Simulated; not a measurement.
# CH$_{6}$FSi$_{2}$ (doublet): what the fields show

The calculation's input:

```
crystal:
  periodic: [false, false, false]
  atoms:
    - {symbol: C, position_ang: [0.133561, 0.755994, -1.664919]}
    - {symbol: F, position_ang: [-0.957867, 2.313504, 0.461488]}
    - {symbol: Si, position_ang: [-0.229151, 0.873068, 0.158395]}
    - {symbol: Si, position_ang: [-1.682310, -0.815612, 0.845478]}
    - {symbol: H, position_ang: [0.666682, -0.176958, -1.888945]}
    - {symbol: H, position_ang: [-0.787749, 0.776926, -2.258624]}
    - {symbol: H, position_ang: [-1.910111, -0.921786, 2.317680]}
    - {symbol: H, position_ang: [-1.325638, -2.155656, 0.285056]}
    - {symbol: H, position_ang: [1.042136, 0.885241, 0.943058]}
    - {symbol: H, position_ang: [0.766345, 1.594618, -1.981608]}
basis:
  gaussian: {orbitals: def2-TZVPD}
output: {forces: true, orbitals: {seedname: orbitals}}
magnetization: {spin_polarized: true, initial_magnetization: 1}
hamiltonian: {xc: {name: PBE0}}
```

Run with:

```sh
dft run input.yaml --threads 2 --pin off --max-ram 4350MiB --events-out events.jsonl --progress --plain --runs-dir runs
```

Geometry: PBE0-D3(BJ)/pcseg-1.

All numbers below come from isolated molecule in a Gaussian basis; Kohn-Sham density functional theory, functional PBE0.

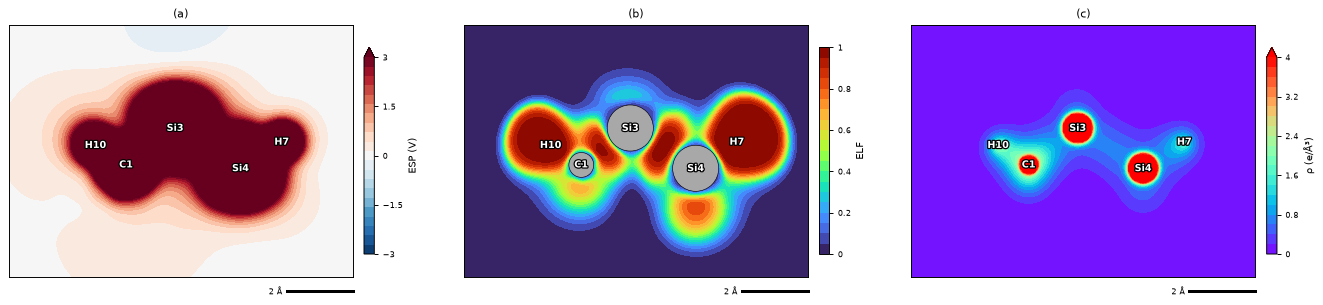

Figure 1. (a) electrostatic potential; (b) electron localisation function; (c) electron density on the plane of atoms C1, Si3 and Si4. Grey discs cover the atomic cores in the ELF map.

Q: Interpret the plot.

A: The section cuts through C, Si and H sites.
C–Si (1.86 Å): ρ is about 0.99 e/Å³ halfway; the ELF peaks at about 0.95 between the atoms: a covalent bond.
Si–Si (2.33 Å): ρ at the midpoint is about 0.65 e/Å³; the ELF peaks at about 1 between the atoms (localised, covalent bonding).
C–H (1.10 Å): ρ is about 1.9 e/Å³ halfway; the ELF climbs to about 1 towards the hydrogen, as it does in any bond to H (an ordinary covalent bond to hydrogen).
Si–H (1.49 Å): ρ at the midpoint is about 0.79 e/Å³; the ELF climbs to about 1 towards the hydrogen.
The potential has no marked negative region in this plane.

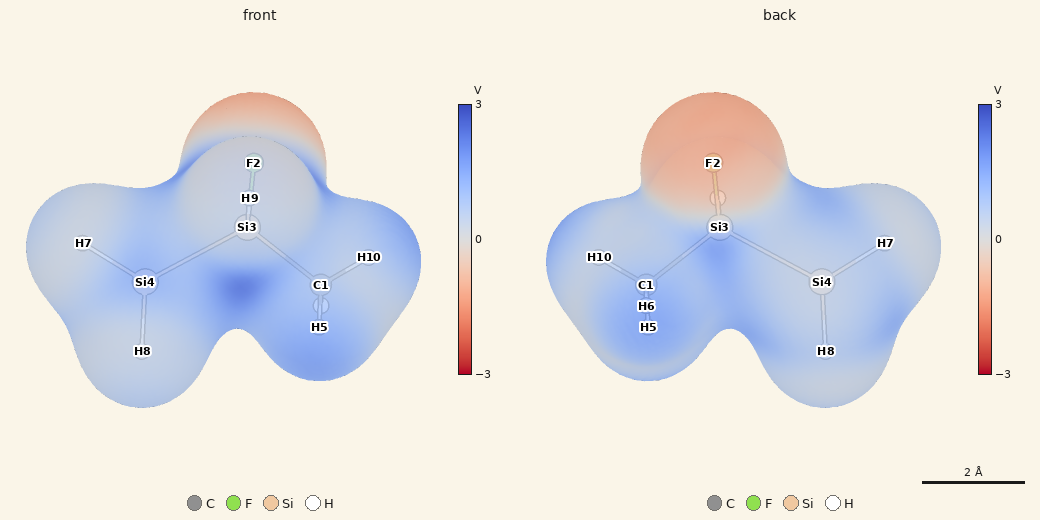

Figure 2. The molecular electrostatic potential painted on the density surface at 0.004 e/bohr³, seen from the front and from behind; red is negative and blue positive.

Q: Describe the electrostatic potential map.

A: The most negative region (about −1.2 V) lies over F2, the most positive (about +2.0 V) over Si3.

Q: How polar is the molecule by this calculation?

A: Its dipole moment is 1.80 D.

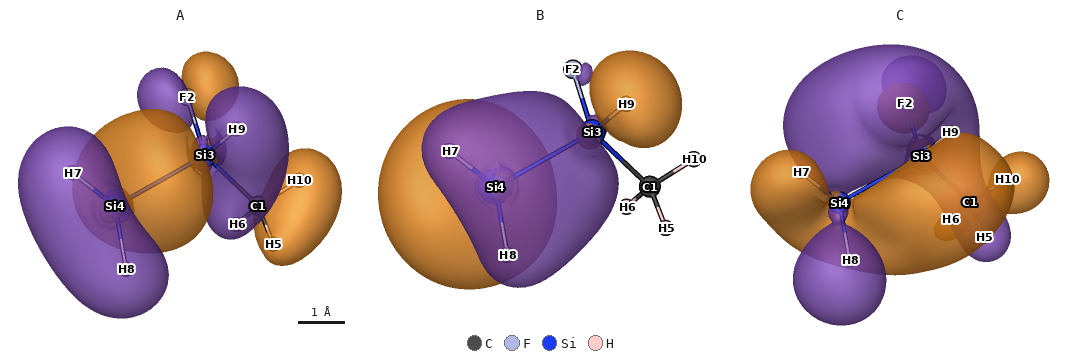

Figure 3. Three frontier orbitals at ±0.05 Å⁻³ᐟ² (orange and purple are the two phases), in no order.

Q: Which picture is the HOMO−1, the HOMO and the LUMO? All are α orbitals.

A: A is the HOMO−1 (α) (−8.54 eV). It lies mainly on Si4 (about 35 %), Si3 (about 25 %), C1 (about 10 %), H7 (about 5 %), F2 (about 5 %) and H8 (about 5 %). B is the HOMO (α) (−6.32 eV). Its weight (Hirshfeld) is mainly on Si4 (about 75 %) and Si3 (about 10 %). C is the LUMO (α) (−0.40 eV). It lies mainly on Si3 (about 40 %), Si4 (about 30 %), H8 (about 10 %) and F2 (about 5 %).

Q: What is the gap between the highest occupied and lowest empty α orbitals?

A: 5.92 eV between the orbital energies.

Time and hardware: the run behind this (10 atoms in its input) took 10 s (wall time) on 2 threads of Arm Neoverse V1. The host was shared, and the program was a development build.
